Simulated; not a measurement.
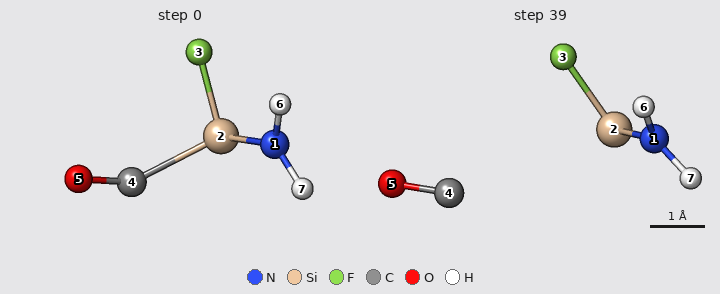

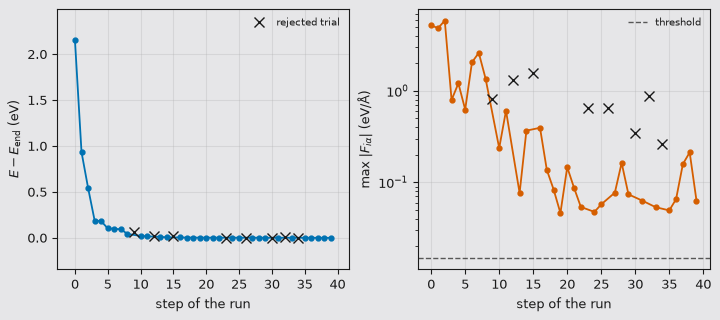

First and last geometry of a relaxation of CH2FNOSi, with the history of the run. The picture is a ball-and-stick view, seen at a tilt.

The run was meant to prepare an end point of a later path (torsion) calculation, from a guessed geometry; whether the relaxed structure still is that end point isn't judged here.

These are results of an electronic-structure code, RKS PBE/def2-SVPD, not measurements.

Input file:
```yaml
crystal:
  periodic: [false, false, false]
  atoms:
    - { symbol: "N", position_ang: [-0.75664, 0.26856, 1.04775] }
    - { symbol: Si, position_ang: [-0.21015, -0.50922, -0.35865] }
    - { symbol: F, position_ang: [0.60361, -1.74429, 0.30767] }
    - { symbol: C, position_ang: [1.0782, 0.28643, -1.4565] }
    - { symbol: O, position_ang: [2.18807, 0.62621, -1.31707] }
    - { symbol: H, position_ang: [-0.45493, -0.01593, 1.96748] }
    - { symbol: H, position_ang: [-1.36803, 1.06399, 1.0593] }
basis:
  gaussian: { orbitals: def2-SVPD }
hamiltonian:
  xc: pbe
relax:
  f_tol: 0.015
  max_steps: 40
```

Run as
```bash
dft run input.yaml --threads 2 --pin off --max-ram 3072MiB --backend cpu --events-out ev --progress --plain --runs-dir out
```

Q: Did the run converge, and what did it change?

A: The relaxation stopped without meeting its thresholds, so the last structure isn't shown to be converged. It used up its limit of 40 steps. Over 31 accepted moves (39 points after the start) the energy falls by 2.151 eV. The largest force component goes from 5.2 to 0.063 eV/Å. The line search rejected the trial steps at points 9, 12, 15, 23, 26, 30, 32, 34 of the run, counted from 0. O5 moves most after the best rigid fit: 1.05 Å. By element the largest moves are O 1.05 Å, C 0.92 Å, Si 0.65 Å, H 0.56 Å, N 0.38 Å, F 0.14 Å. Among the contacts that change: Si2–C4 1.870 → 3.329 Å, Si2–F3 1.622 → 1.690 Å, N1–Si2 1.698 → 1.736 Å, C4–O5 1.169 → 1.142 Å. Bonds break: Si2–C4 (1.87 → 3.33 Å). Bond angles that change, for instance: Si2–N1–H6 122.0° → 124.9°, N1–Si2–F3 99.8° → 97.4°, Si2–N1–H7 124.7° → 122.4°. The run took 29 s on 2 threads of AMD EPYC 9R45 96-Core Processor (Zen 5), on a shared host, peak memory 0.2 GiB.

```tsv
step	E − E(0), eV	largest force component, eV/Å	note
0	0.0000	5.2370	
1	-1.2167	4.8526	
2	-1.6063	5.8820	
3	-1.9628	0.7967	
4	-1.9691	1.2098	
5	-2.0481	0.6263	
6	-2.0524	2.0592	
7	-2.0579	2.6092	
8	-2.1084	1.3624	
9	-2.0851	0.8088	rejected
10	-2.1295	0.2370	
12	-2.1338	1.3256	rejected
13	-2.1400	0.0764	
15	-2.1350	1.5580	rejected
16	-2.1467	0.3949	
18	-2.1479	0.0834	
19	-2.1484	0.0461	
21	-2.1487	0.0872	
22	-2.1489	0.0538	
24	-2.1489	0.0474	
25	-2.1491	0.0574	
27	-2.1492	0.0771	
28	-2.1493	0.1631	
30	-2.1492	0.3457	rejected
31	-2.1498	0.0632	
33	-2.1498	0.0534	
34	-2.1498	0.2617	rejected
36	-2.1501	0.0654	
37	-2.1503	0.1582	
39	-2.1509	0.0632
```
